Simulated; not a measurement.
**Quasiparticle gap of MgWSe2O (heterobilayer)**

Aim: the quasiparticle gap of MgWSe2O (heterobilayer), starting from PBEsol.

Program: an electronic-structure code. Level of theory: PBEsol, then G0W0 on it, plane waves, PAW. Results are calculated unless marked as measured.

### 1. The structure

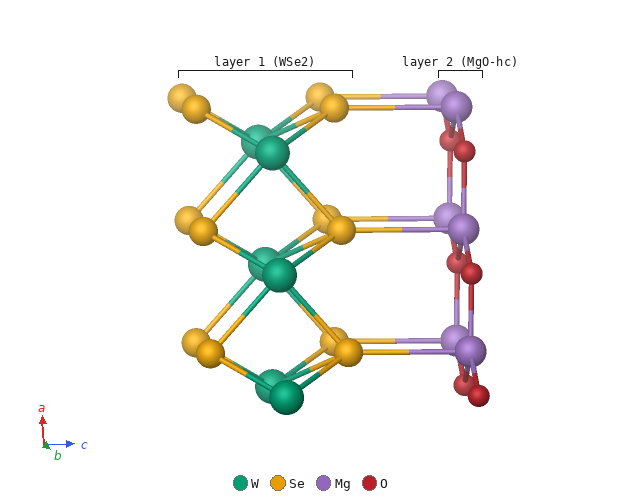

Start, viewed from the side, with the c axis across the page; tungsten teal, selenium orange, magnesium purple, oxygen red. 3×2×1 cells are drawn.

The cell holds 5 atoms: 1 W, 2 Se, 1 Mg and 1 O. Its edges and angles: a = 3.257 Å, b = 3.257 Å, c = 35.800 Å, α = 90.0°, β = 90.0°, γ = 120.0°. Regions: layer 1 (WSe2), 3 atoms (1 W and 2 Se); layer 2 (MgO-hc), 2 atoms (1 Mg and 1 O). Vacuum lies along c.

The structure was relaxed with PBEsol-D3(BJ). The runs that relaxed it are not among those shown. Spin-orbit coupling is left out unless a step names it. The default PAW set here is soft_2. Its files were made with PBE. The Coulomb interaction is cut off across the vacuum.

### 2. The PBEsol band structure

The cheap functional maps the bands first; the places of the edges decide which points the dearer methods must see.

This step: DFT, PBEsol, plane waves, PAW.

input.yaml

```yaml
crystal:
  lattice:
    - [3.2572298394, 0.0, 0.0]
    - [-1.6286149197, 2.8208437869, 0.0]
    - [0.0, 0.0, 35.8]
  atoms:
    - { symbol: W, position: [0.3333333333, 0.6666666667, 0.4584223047] }
    - { symbol: Se, position: [0.6666666667, 0.3333333333, 0.505050868] }
    - { symbol: Se, position: [0.6666666667, 0.3333333333, 0.4116829868] }
    - { symbol: Mg, position: [0.6666666667, 0.3333333333, 0.5875681297] }
    - { symbol: O, position: [0.3333333333, 0.6666666667, 0.5883170132] }
  periodic: [true, true, false]
kpoints:
  mp_grid: { grid: [6, 6, 1] }
  band_path:
    path:
      - [0, 0, 0]
      - [0.5, 0, 0]
      - [0.3333333333333, 0.3333333333333, 0]
      - [0, 0, 0]
    npoints: 10
hamiltonian:
  xc: pbesol
scf:
  occupations: { method: fermi_dirac, width: 0.02 }
  n_extra_bands: 5
output:
  eigenvalues: true
  write_density: true
  write_potential: true
  elf: true
  volumetric_format: npy
```

On the command line:

```
$ dft run input.yaml --threads 4 --pin off --max-ram 17510MiB --backend cpu --events-out ev --progress --plain --runs-dir out
```

Numbers of over 12 decimals in the logs are rounded to 6 here.

The program printed:

```text
scf.n_extra_bands = 5 over 31 filled bands (N_el = 62.0): the run solves 36 bands
Engine: dft, aarch64-unknown-linux-gnu
Pseudopotentials: kind: paw
Pseudopotential: W, paw, valence charge 14, recommended cutoff 420 eV (normal), W.paw
Pseudopotential: Se, paw, valence charge 16, recommended cutoff 420 eV (normal), Se.paw
Pseudopotential: Mg, paw, valence charge 10, recommended cutoff 420 eV (normal), Mg.paw
Pseudopotential: O, paw, valence charge 6, recommended cutoff 420 eV (normal), O.paw
Functional definition: PBEsol
  exchange = pbesol_x
  correlation = pbesol_c
Crystal: 5 atoms, lattice volume = 328.935 Å³
Basis set: ecut = 420 eV, 6563 PW (Γ)
Bands: 36, of which v1, the nominal top of the filled ones, is band 31 counted from 1 (30 counted from 0)
Symmetry: 6 space group operations
Space group: P3m1 (ITA 156), of the structure as read, at distance tolerance 6.9e-5 Å
k-points: 7 of 36 (time reversal used)
Non-local potential: W, projectors of the file, l = 0: 3, l = 1: 2, l = 2: 2, l = 3: 1
Non-local potential: Se, projectors of the file, l = 0: 2, l = 1: 2, l = 2: 3, l = 3: 1
Non-local potential: Mg, projectors of the file, l = 0: 3, l = 1: 2, l = 2: 1
Non-local potential: O, projectors of the file, l = 0: 2, l = 1: 2, l = 2: 1
PAW form: soft (Blöchl's): semilocal exchange-correlation on the pseudo side does not see the compensation charge
PAW frozen core: W, regenerated for the run's functional, and the local potential with it (the file was generated under x = pbe(κ = 0.804, μ = 0.219515), c = pbe(β = 0.066725))
PAW frozen core: Se, regenerated for the run's functional, and the local potential with it (the file was generated under x = pbe(κ = 0.804, μ = 0.219515), c = pbe(β = 0.066725))
PAW frozen core: Mg, regenerated for the run's functional, and the local potential with it (the file was generated under x = pbe(κ = 0.804, μ = 0.219515), c = pbe(β = 0.066725))
PAW frozen core: O, regenerated for the run's functional, and the local potential with it (the file was generated under x = pbe(κ = 0.804, μ = 0.219515), c = pbe(β = 0.066725))
PAW one-centre angular grid: W, 590 points (default); XC on 64 Gauss nodes
PAW one-centre angular grid: Se, 590 points (default); XC on 64 Gauss nodes
PAW one-centre angular grid: Mg, 110 points (default); XC on 64 Gauss nodes
PAW one-centre angular grid: O, 110 points (default); XC on 64 Gauss nodes
Initial density: superposition of atomic densities (neutral atoms: chi_scale 0, normalization atom), corrected by the library's trained network
Initial wavefunctions: pseudopotential atomic-orbital guess
Functional: x = pbesol(κ = 0.804, μ = 0.123457), c = pbesol(β = 0.046)
SCF iter   1: F=—  HF=-23581.563171 eV  |F-HF|=—  |Δ(HF+E_count)|=         —  Δρ=4.71e-3  dr2=1.03e-1  ethr=1.77e-3  ⟨swp⟩=16.6  Hψ=1569  notcnv=0
preconditioner: auto → Resta (q_TF=auto, 2.066 Å⁻¹)  ε∞=2.4  [insulator: Δε(μ)=1.733 eV  Ē_g=8.697 eV  σ=0.020 eV  W_gap=1.00  n_scr=22 (ndim 8)  ℏωp=10.4 eV  f_vac=0.725  D(μ)=0.00/eV (n_scr^D=0)  ε∞_Penn≈2.4  vacuum switching on, ρ_ref=5.5e-3 e/Å³]
SCF iter   2: F=—  HF=-23581.556528 eV  |F-HF|=—  |Δ(HF+E_count)|=   6.64e-3  Δρ=3.28e-3  dr2=1.27e-1  ethr=1.67e-4  ⟨swp⟩=4.3  Hψ=593  notcnv=0  defer=7
SCF iter   3: F=—  HF=-23581.544676 eV  |F-HF|=—  |Δ(HF+E_count)|=   1.19e-2  Δρ=1.15e-3  dr2=1.43e-2  ethr=1.67e-4  ⟨swp⟩=3.3  Hψ=373  notcnv=0  defer=7
SCF iter   4: F=—  HF=-23581.544593 eV  |F-HF|=—  |Δ(HF+E_count)|=   8.25e-5  Δρ=6.47e-4  dr2=2.29e-3  ethr=2.31e-5  ⟨swp⟩=2.9  Hψ=464  notcnv=0  defer=7
SCF iter   5: F=—  HF=-23581.545057 eV  |F-HF|=—  |Δ(HF+E_count)|=   4.64e-4  Δρ=3.27e-4  dr2=3.91e-4  ethr=3.70e-6  ⟨swp⟩=3.1  Hψ=441  notcnv=0  defer=7
SCF iter   6: F=—  HF=-23581.545164 eV  |F-HF|=—  |Δ(HF+E_count)|=   1.07e-4  Δρ=1.06e-4  dr2=3.50e-5  ethr=6.31e-7  ⟨swp⟩=3.0  Hψ=417  notcnv=0  defer=7
SCF iter   7: F=—  HF=-23581.545129 eV  |F-HF|=—  |Δ(HF+E_count)|=   3.49e-5  Δρ=2.92e-5  dr2=5.02e-6  ethr=5.64e-8  ⟨swp⟩=3.0  Hψ=480  notcnv=0  defer=7
SCF iter   8: F=—  HF=-23581.545130 eV  |F-HF|=—  |Δ(HF+E_count)|=   1.59e-6  Δρ=1.12e-5  dr2=5.11e-7  ethr=8.10e-9  ⟨swp⟩=2.9  Hψ=418  notcnv=0  defer=7
SCF iter   9: F=-23581.545131 eV  HF=-23581.545131 eV  |F-HF|=2.46e-8  |Δ(HF+E_count)|=   8.66e-7  Δρ=2.64e-6  dr2=3.58e-8  ethr=1.61e-10  ⟨swp⟩=15.1  Hψ=954  notcnv=0
SCF 1 converged in 9 iterations: F = -23581.545131 eV  dr2 = 3.58e-8
  greatest PAW one-centre occupation: 1.000 electrons in one spin orbital (limit 2), on the Mg atom at site 3 (counted from 0), in its partial waves of l = 1
NSCF: frozen V_eff on 31 k-points
WARN: The output density's exchange-correlation potential varies sharply where the density is thin. Do not read a vacuum level from v_tot or v_xc, or from such a field of the output density. On a cell that repeats whose density bears no net charge and no dipole along the vacuum's axis use v_es (v_loc + v_h of the components); under efield.dipole_correction with no amplitude use v_es + v_field, which holds any externa [...]
SCF converged after 9 iterations
Free energy (F): -23581.545131 eV
Harris-Foulkes:  -23581.545131 eV  (|F-HF|=2.46e-8)
Internal energy: -23581.545131 eV  (E = F + TS)
E sigma→0 (E₀):  -23581.545131 eV
Fermi energy:    -4.389018 eV
--- Per-component energies (eV) ---
  E_band       = -2164.261166
  E_kinetic    = 943.849130
  E_local      = -242073.386155  (includes V_loc(G=0)·N_el)
  E_nonlocal   = -1036.814699
  E_hartree    = 120161.989210
  E_xc         = -576.037921
  E_vxc        = -568.937064  (∫ρ·V_xc dr)
  E_paw        = -12605.019954  (= ΣΔE_a)
  E_vpaw       = 247.045745  (= ΣTr[D̂ρ^β])
  E_aug_tail   = 0.001190  (compensation charges beyond the density's cutoff)
  E_ewald      = 111601.541224
  E_core_change = 2.332843  (= ΣΔE_core)
  E_smearing   = -0.000000  (= −TS)
  E_closure    = 0.000000  (closes the sum)
  Σ components = -23581.545131   (vs F -23581.545131, Δ=0.00e0)
--- Band table (eV; the first three rows and the last of 7) ---
  k-point 0: bands = [... 27 lower, -6.4030, -5.9968, -5.9968, -5.5036, -2.1493, -2.1493, -1.9596, -1.9596, ... 1 higher]
  k-point 1: bands = [... 27 lower, -6.6096, -6.1889, -6.0553, -5.6794, -3.0611, -2.5974, -2.4288, -1.5408, ... 1 higher]
  k-point 2: bands = [... 27 lower, -6.5634, -6.4016, -6.1520, -5.9671, -3.0341, -2.8240, -1.9047, -0.8598, ... 1 higher]
  k-point 6: bands = [... 27 lower, -7.4196, -7.1019, -5.7345, -5.2386, -3.5019, -2.4743, -1.6771, -0.1429, ... 1 higher]
```

Wall time 7 s (4 threads of Arm Neoverse V1, shared host); peak memory 0.71 GiB; 26 s of CPU time.

Reading the cycles: dr2 is the Hartree energy of the density residual (eV), the measure of convergence; HF is the Harris–Foulkes estimate of the energy, which meets the free energy F at convergence.

This step gave:

```
filled bands                    : 31
gap                             : 1.724 eV
valence top at                  : K
conduction bottom at            : k = (0.167, 0.167, 0.000)
least direct gap                : 1.737 eV
cell height                     : 35.8 Å
thickness between outer atoms   : 6.323 Å
ionisation potential (top face) : 5.338 eV
electron affinity (top face)    : 3.614 eV
```

The gap is indirect, with the least direct gap 0.012 eV higher.

Electronic bands along the path, in eV, zero at the top of the highest nominally filled band:

| point | band 28 | band 29 | band 30 | band 31 | band 32 | band 33 | band 34 | band 35 |
| --- | --- | --- | --- | --- | --- | --- | --- | --- |
| Γ | -1.16 | -0.76 | -0.76 | -0.27 | 3.09 | 3.09 | 3.28 | 3.28 |
| M | -1.06 | -1.02 | -0.80 | -0.62 | 2.58 | 2.89 | 3.78 | 4.48 |
| K | -2.18 | -1.86 | -0.50 | 0.00 | 1.74 | 2.76 | 3.56 | 5.10 |
| Γ | -1.16 | -0.76 | -0.76 | -0.27 | 3.09 | 3.09 | 3.28 | 3.28 |

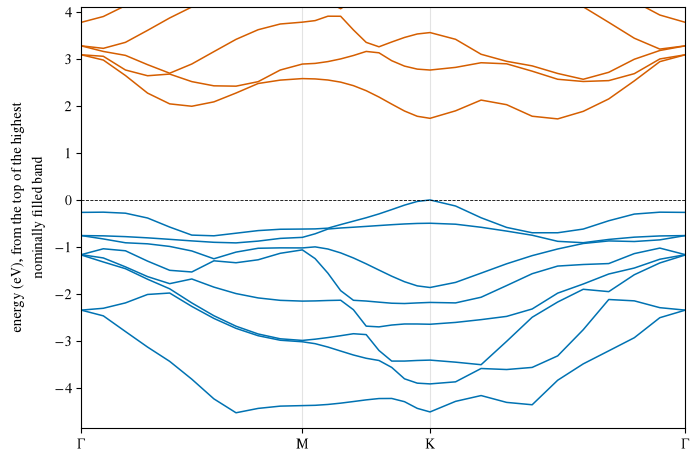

Electronic bands along the path; lines of filled and empty bands in two colours.

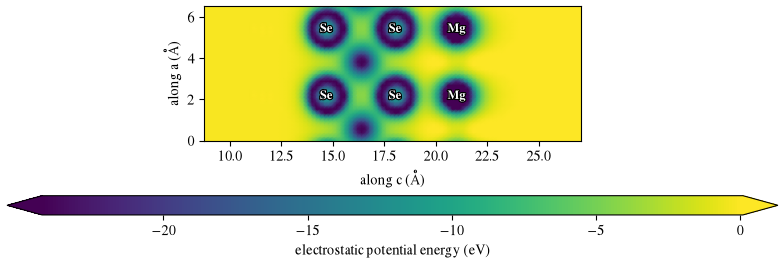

Electrostatic potential energy in the ca plane at fractional y = 0.333, with atoms of Se and Mg within 0.2 Å of it. With pseudopotentials it is smooth inside the atoms' cores, unlike the true potential. The far vacuum is left out of the map.

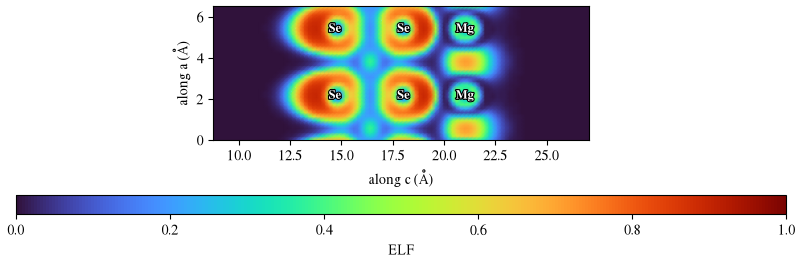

ELF in the ca plane at fractional y = 0.333, with atoms of Se and Mg within 0.2 Å of it. It is the smooth field of the valence electrons, not physical close to the nuclei. The far vacuum is left out of the map.

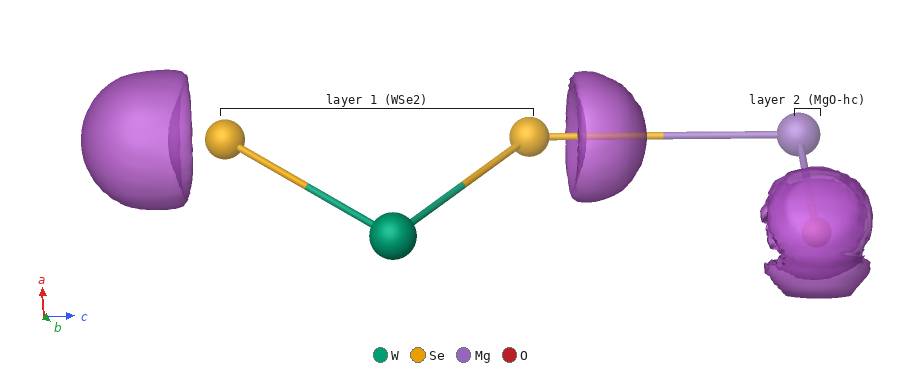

Surface of ELF = 0.82.

### 3. One-shot GW

Now the one-shot GW correction: screening in the RPA, then the self-energy of the levels asked for.

This step: G0W0 on PBEsol, plane waves, PAW.

input.yaml, the sections that differ from step 2:

```yaml
kpoints:
  mp_grid: { grid: [6, 6, 1] }
scf:
  occupations: { method: fixed }
  convergence: { dr2_threshold: 1.0e-10 }
gw:
  n_empty_bands: 485
  ecut_chi: 75.0
  qp_bands: [v2, c2]
  qp_kpoints: band_edges
  screening: { model: contour_deformation }
# crystal, hamiltonian: as in step 2
# output: removed
```

The program printed:

```text
[...]
Crystal: 5 atoms, lattice volume = 328.935 Å³
Basis set: ecut = 420 eV, 6563 PW (Γ)
Bands: 38, of which v1, the nominal top of the filled ones, is band 31 counted from 1 (30 counted from 0)
Symmetry: 6 space group operations
[...]
k-points: 7 of 36 (time reversal used)
[...]
SCF iter   1: F=—  HF=-23581.558079 eV  |F-HF|=—  |Δ(HF+E_count)|=         —  Δρ=4.48e-3  dr2=9.81e-2  ethr=1.77e-3  ⟨swp⟩=7.1  Hψ=1112  notcnv=0  defer=35
[...]
SCF iter  14: F=-23581.545131 eV  HF=-23581.545131 eV  |F-HF|=2.69e-10  |Δ(HF+E_count)|=  1.46e-10  Δρ=2.62e-8  dr2=1.63e-11  ethr=1.00e-12  ⟨swp⟩=1.7  Hψ=582  notcnv=0
SCF 1 converged in 14 iterations: F = -23581.545131 eV  dr2 = 1.63e-11
[...]
NSCF: frozen V_eff on 7 k-points
G₀W₀ screening: q 1/7
[... further progress lines ...]
SCF converged after 14 iterations
Free energy (F): -23581.545131 eV
[...]
Internal energy: -23581.545131 eV  (E = F + TS)
E sigma→0 (E₀):  -23581.545131 eV
Fermi energy:    -5.238676 eV
[...]
--- Band table (eV; the first three rows and the last of 7) ---
  k-point 0: bands = [... 27 lower, -6.4030, -5.9969, -5.9969, -5.5037, -2.1493, -2.1493, -1.9596 (-1.9596°), -1.9596 (-1.9596°), ... 3 higher]
  k-point 1: bands = [... 27 lower, -6.6097, -6.1889, -6.0554, -5.6795, -3.0611, -2.5974, -2.4288, -1.5408 (-1.5408°), ... 3 higher]
  k-point 2: bands = [... 27 lower, -6.5634, -6.4016, -6.1521, -5.9672, -3.0342, -2.8240, -1.9048, -0.8598, ... 3 higher]
  k-point 6: bands = [... 27 lower, -7.4197, -7.1020, -5.7346, -5.2387, -3.5020, -2.4743, -1.6772, -0.1429, ... 3 higher]
  ° read free of the cell's end (the report's vacuum.weakly_bound_levels)
--- G₀W₀: contour deformation, 7 samples at zero and on the imaginary axis and 1 off it, 36 q-points, 485 empty bands' worth ---
  eigenvalues of the whole cell's RPA ε∞ on this k-mesh (on a slab, of 1 + 4πα/V) = 1.2146, 3.8009, 3.8009; static W/v taken at q = 0 is 0.444464
  gw.qp_kpoints: band_edges: 7 of 7 stored k-points solved, in 1 pass; an edge of the gap read off the rows below is read off those points alone
    ik  band        ε_KS         Σx   Σc(E_QP)       V_xc       Z   E_QP_lin       E_QP  E_QP is
     0    30     -5.9969   -25.9255     5.0756   -20.0119  0.6842    -6.8716    -6.8349  root
     0    31     -5.5037   -19.3364     1.5354   -17.5023  0.7275    -5.8049    -5.8024  root
     0    32     -2.1493   -13.8111    -3.8207   -18.2852  0.7395    -1.4818    -1.4959  root
     0    33     -2.1493   -13.8111    -3.8207   -18.2852  0.7395    -1.4818    -1.4959  root
     1    30     -6.0554   -25.9077     5.0973   -19.9586  0.6830    -6.9461    -6.9072  root
     1    31     -5.6795   -20.5104     2.0226   -18.1428  0.7194    -6.0281    -6.0244  root
     1    32     -3.0611   -12.9728    -3.4936   -17.0122  0.7433    -2.5067    -2.5154  root
     1    33     -2.5974   -13.7613    -3.8770   -18.3266  0.7474    -1.8949    -1.9091  root
     2    30     -6.1521   -25.4617     4.8857   -19.7390  0.6850    -7.0265    -6.9891  root
     2    31     -5.9672   -22.8142     4.2950   -17.7505  0.6764    -6.7713    -6.7358  root
     2    32     -3.0342   -13.8395    -3.7455   -18.1662  0.7353    -2.4427    -2.4531  root
     2    33     -2.8240   -15.3317    -3.9472   -19.9349  0.7277    -2.1538    -2.1680  root
     3    30     -6.0351   -19.7278     2.2184   -17.1057  0.7357    -6.4437    -6.4388  root
     3    31     -5.8582   -23.4532     4.6526   -17.9868  0.6722    -6.7125    -6.6720  root
     3    32     -2.6566   -16.5901    -4.3826   -21.6937  0.7172    -1.9165    -1.9356  root
     3    33     -2.3473   -14.8280    -4.3646   -19.8243  0.7161    -1.6986    -1.7155  root
     4    30     -6.1194   -20.4931     2.3729   -17.7140  0.7080    -6.5320    -6.5256  root
     4    31     -5.9372   -21.5635     2.9576   -18.0903  0.7015    -6.4640    -6.4528  root
     4    32     -3.5142   -13.4516    -3.3331   -17.3227  0.7442    -2.9687    -2.9762  root
     4    33     -2.6708   -14.6149    -4.0592   -19.3083  0.7275    -2.0224    -2.0366  root
     5    30     -5.8663   -22.4973     3.9475   -17.8445  0.6831    -6.5984    -6.5717  root
     5    31     -5.7365   -19.5913     1.6179   -17.6925  0.7240    -6.0197    -6.0174  root
     5    32     -2.9957   -14.7806    -3.7185   -19.0987  0.7325    -2.3850    -2.3961  root
     5    33     -2.2840   -15.9623    -4.6070   -21.2696  0.7113    -1.5620    -1.5837  root
     6    30     -5.7346   -23.8522     4.7116   -18.3332  0.6738    -6.5801    -6.5420  root
     6    31     -5.2387   -18.5107     0.4619   -17.9591  0.7378    -5.3285    -5.3283  root
     6    32     -3.5020   -15.5949    -3.6511   -19.9086  0.7342    -2.8274    -2.8393  root
     6    33     -2.4743   -12.4831    -3.9802   -17.0797  0.7448    -1.8463    -1.8580  root
```

Run time: 6.2 min. Hardware: 4 threads; peak memory 5.3 GiB; 24 min of CPU time.

This step gave:

```yaml
bands_summed: 516
plane_waves_in_the_screening_matrix: 459
q_points_in_the_mesh: 36
g0w0_gap_on_the_mesh: 2.352 eV
k_of_the_valence_top: 0.3333, 0.3333, 0
k_of_the_conduction_bottom: 0.1667, 0.1667, 0
starting_gap_on_the_mesh: 1.724 eV
z_at_the_valence_top: 0.7378
z_at_the_conduction_bottom: 0.7442
least_direct_g0w0_gap_on_the_computed_points: 2.489 eV
```

The gap on the mesh goes from 1.72 eV to 2.35 eV, a correction of +0.63 eV. Between the two edge states, bare exchange in place of the xc potential would open the gap by 4.42 eV, and correlation takes back 3.79 eV.

(Part 1 of 2 ends here.)

[Paths, hosts, dates, memory and timing lines, banners, echoed tables and standing remarks are left out of the program output.]

[Logs are printed without paths, hosts, clocks, repeated set-up lines and the standing remarks that a program may print on its own settings, such as how far it seeks lower states.]

[Runs of the session that timed out or met a known fault of the program may be left out.]

[Cells called generated may have been cut or substituted from an entry of the Crystallography Open Database or the Materials Project.]

[Hosts, paths, dates, database ids (printed as entryN), source tags and the programs' standing remarks are cut or masked in the printed files.]
